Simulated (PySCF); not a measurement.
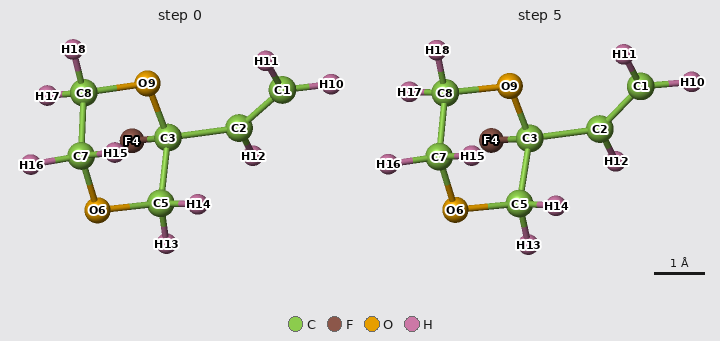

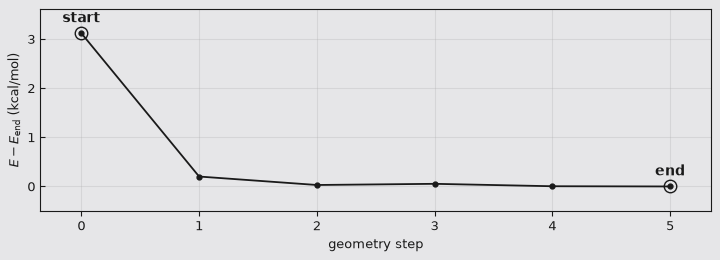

First and last geometry of a relaxation of C₆H₉FO₂, with the history of the run. Style: ball-and-stick. Shown at a tilt.

The start comes from GFN2-xTB. Its atoms were then displaced at random by about 0.01 Å.

The calculation used PySCF, PBE0-D3(BJ)/def2-SVP geometry optimisation, gas phase. 

Q: What do the curves and the structures tell?

A: It converged. H11 moves most after the best rigid fit: 0.18 Å. By element the largest moves are H 0.18 Å, C 0.09 Å, O 0.08 Å, F 0.05 Å. Some distances before and after: C1–H10 1.050 → 1.093 Å, C7–C8 1.536 → 1.511 Å, C5–H13 1.077 → 1.099 Å, C3–O9 1.400 → 1.380 Å. Bond angles that change, for instance: H13–C5–H14 112.2° → 108.8°, C3–O9–C8 111.4° → 113.7°, C2–C3–C5 109.7° → 111.9°. After 5 geometry steps the energy has fallen by 3.12 kcal/mol. Cost: 2.4 min on 1 thread of Arm Neoverse N1, on a shared host.
